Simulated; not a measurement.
**CH4BCl: interaction energy of a dimer with the counterpoise correction in Python**

How strongly do two molecules of CH4BCl bind, and how much of that is basis error? Wanted for CH4BCl: the interaction energy of a dimer with the counterpoise correction.

All numbers are computed with an electronic-structure code, driven from Python. Level of theory: r2SCAN+D3(BJ)/def2-SVP.

**1. The structure**

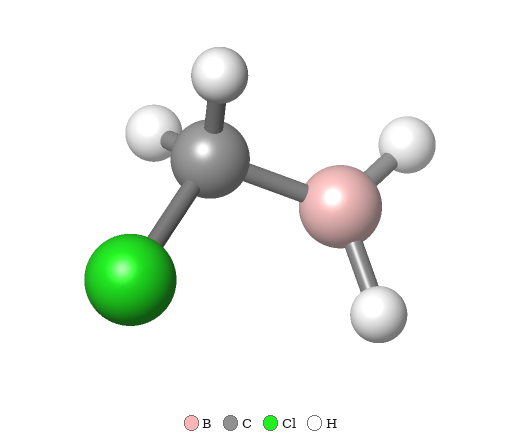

The structure that the script starts from, seen from a chosen angle (boron pink, carbon grey, chlorine green, hydrogen white).

The script holds or builds the structure itself.

**2. The code**

Input file dimer.py:

```python
'''Interaction energy of two CH4BCl molecules, with the counterpoise correction.'''

import dft as az

FIRST = [
    ('B', (-0.6663, -0.0443, -0.6049)),
    ('C', (0.4374, -0.139, 0.4624)),
    ('Cl', (1.2714, 1.4119, 0.6239)),
    ('H', (-1.3225, -0.9205, -0.8692)),
    ('H', (-0.9023, 1.0167, -1.195)),
    ('H', (1.1555, -0.9048, 0.1384)),
    ('H', (0.0265, -0.42, 1.4441)),
]
SECOND = [
    ('B', (1.3477, -3.9444, 1.398)),
    ('C', (0.9615, -3.0992, 2.6239)),
    ('Cl', (2.3031, -3.0352, 3.7741)),
    ('H', (0.6386, -4.117, 0.5404)),
    ('H', (2.4743, -4.4428, 1.2884)),
    ('H', (0.0954, -3.5758, 3.1032)),
    ('H', (0.6961, -2.0701, 2.3372)),
]

def energy(atoms, ghosts=()):
    molecule = az.Crystal.molecule()
    for symbol, xyz in atoms:
        molecule = molecule.atom(symbol, xyz)
    calc = (
        molecule.calculation()
        .basis(gaussian='def2-SVP')
        .functional('r2scan', dispersion='d3bj')
    )
    deck = calc.input()
    if ghosts:
        deck = deck.set(az.key.basis.gaussian.ghost_atoms, [{'symbol': s, 'position_ang': list(xyz)} for s, xyz in ghosts])
    return az.Session.from_dict(deck).plan().execute().report['free_energy_ev']


def main() -> None:
    # monomers in their own basis and in the basis of the dimer
    both = energy(FIRST + SECOND)
    alone = energy(FIRST) + energy(SECOND)
    ghosted = energy(FIRST, SECOND) + energy(SECOND, FIRST)
    print(f'dimer {both:.6f} eV')
    print(f'interaction, uncorrected   {96.485332 * (both - alone):8.3f} kJ/mol')
    print(f'interaction, counterpoise  {96.485332 * (both - ghosted):8.3f} kJ/mol')
    print(f'basis-set superposition    {96.485332 * (alone - ghosted):8.3f} kJ/mol')


if __name__ == '__main__':
    main()
```

**3. The input behind the calls**

The package turns the script's settings into the engine's input (first run):

```yaml
crystal:
  periodic: [false, false, false]
  atoms:
    - { symbol: B, position_ang: [-0.6663, -0.0443, -0.6049] }
    - { symbol: C, position_ang: [0.4374, -0.139, 0.4624] }
    - { symbol: Cl, position_ang: [1.2714, 1.4119, 0.6239] }
    - { symbol: H, position_ang: [-1.3225, -0.9205, -0.8692] }
    - { symbol: H, position_ang: [-0.9023, 1.0167, -1.195] }
    - { symbol: H, position_ang: [1.1555, -0.9048, 0.1384] }
    - { symbol: H, position_ang: [0.0265, -0.42, 1.4441] }
    - { symbol: B, position_ang: [1.3477, -3.9444, 1.398] }
    - { symbol: C, position_ang: [0.9615, -3.0992, 2.6239] }
    - { symbol: Cl, position_ang: [2.3031, -3.0352, 3.7741] }
    - { symbol: H, position_ang: [0.6386, -4.117, 0.5404] }
    - { symbol: H, position_ang: [2.4743, -4.4428, 1.2884] }
    - { symbol: H, position_ang: [0.0954, -3.5758, 3.1032] }
    - { symbol: H, position_ang: [0.6961, -2.0701, 2.3372] }
basis:
  gaussian:
    orbitals: def2-SVP
hamiltonian:
  xc: r2scan
  dispersion: d3bj
```

**4. Launch**

Started as:

```console
python dimer.py
```

Standard output:

```text
DeckWarning: the engine holds no damping parameters fitted to this dispersion correction and functional, so the run takes those fitted to r2scan beside the three-body term, which d3bj leaves out (hamiltonian.dispersion, under Limitations)
dimer -28585.683822 eV
interaction, uncorrected      2.450 kJ/mol
interaction, counterpoise     3.964 kJ/mol
basis-set superposition       1.514 kJ/mol
```

(Warnings from the package without file and line.)

It took 43 s on 1 thread of Arm Neoverse N1, shared host; peak memory 0.25 GiB.

**5. Inputs of later runs**

The engine's inputs for some of the other runs:

Run 2, against run 1:

```diff
@@ -11,7 +10,0 @@
-    - { symbol: B, position_ang: [1.3477, -3.9444, 1.398] }
-    - { symbol: C, position_ang: [0.9615, -3.0992, 2.6239] }
-    - { symbol: Cl, position_ang: [2.3031, -3.0352, 3.7741] }
-    - { symbol: H, position_ang: [0.6386, -4.117, 0.5404] }
-    - { symbol: H, position_ang: [2.4743, -4.4428, 1.2884] }
-    - { symbol: H, position_ang: [0.0954, -3.5758, 3.1032] }
-    - { symbol: H, position_ang: [0.6961, -2.0701, 2.3372] }
```

Run 3, against run 1:

```diff
@@ -4,7 +3,0 @@
-    - { symbol: B, position_ang: [-0.6663, -0.0443, -0.6049] }
-    - { symbol: C, position_ang: [0.4374, -0.139, 0.4624] }
-    - { symbol: Cl, position_ang: [1.2714, 1.4119, 0.6239] }
-    - { symbol: H, position_ang: [-1.3225, -0.9205, -0.8692] }
-    - { symbol: H, position_ang: [-0.9023, 1.0167, -1.195] }
-    - { symbol: H, position_ang: [1.1555, -0.9048, 0.1384] }
-    - { symbol: H, position_ang: [0.0265, -0.42, 1.4441] }
```

Run 4, against run 1:

```diff
@@ -11,7 +10,0 @@
-    - { symbol: B, position_ang: [1.3477, -3.9444, 1.398] }
-    - { symbol: C, position_ang: [0.9615, -3.0992, 2.6239] }
-    - { symbol: Cl, position_ang: [2.3031, -3.0352, 3.7741] }
-    - { symbol: H, position_ang: [0.6386, -4.117, 0.5404] }
-    - { symbol: H, position_ang: [2.4743, -4.4428, 1.2884] }
-    - { symbol: H, position_ang: [0.0954, -3.5758, 3.1032] }
-    - { symbol: H, position_ang: [0.6961, -2.0701, 2.3372] }
@@ -20,0 +14,8 @@
+    ghost_atoms:
+      - { symbol: B, position_ang: [1.3477, -3.9444, 1.398] }
+      - { symbol: C, position_ang: [0.9615, -3.0992, 2.6239] }
+      - { symbol: Cl, position_ang: [2.3031, -3.0352, 3.7741] }
+      - { symbol: H, position_ang: [0.6386, -4.117, 0.5404] }
+      - { symbol: H, position_ang: [2.4743, -4.4428, 1.2884] }
+      - { symbol: H, position_ang: [0.0954, -3.5758, 3.1032] }
+      - { symbol: H, position_ang: [0.6961, -2.0701, 2.3372] }
```

**6. Run by run**

From the records of these 5 runs:

| run | system | ghost atoms | energy (eV) | SCF cycles | CPU time (s) |
| --- | --- | --- | --- | --- | --- |
| 1 | C2H8B2Cl2 | not set | -28585.6838 | 15 | 14 |
| 2 | CH4BCl | not set | -14292.8547 | 15 | 4 |
| 3 | CH4BCl | not set | -14292.8546 | 15 | 4 |
| 4 | CH4BCl | a list of 7 | -14292.8634 | 15 | 10 |
| 5 | CH4BCl | a list of 7 | -14292.8615 | 15 | 10 |

Totals carry meaning only in balanced differences at one level of theory.

**7. Outcome**

```
                        quantity         value
 interaction energy, uncorrected  2.450 kJ/mol
interaction energy, counterpoise  3.964 kJ/mol
                   runs compared             5
```

What this shows: The pair is unbound at this geometry and level. Uncorrected it is 2.450 kJ/mol, with the counterpoise correction 3.964 kJ/mol; the difference, 1.514 kJ/mol, is the superposition error. In this basis both values are repulsive. Caveats:
- The dimer is a generated trial pose of unrelaxed monomers, not a minimum, so the figure is no binding energy, and the basis set is small.
- A dispersion term here runs with damping parameters fitted for another variant or functional.
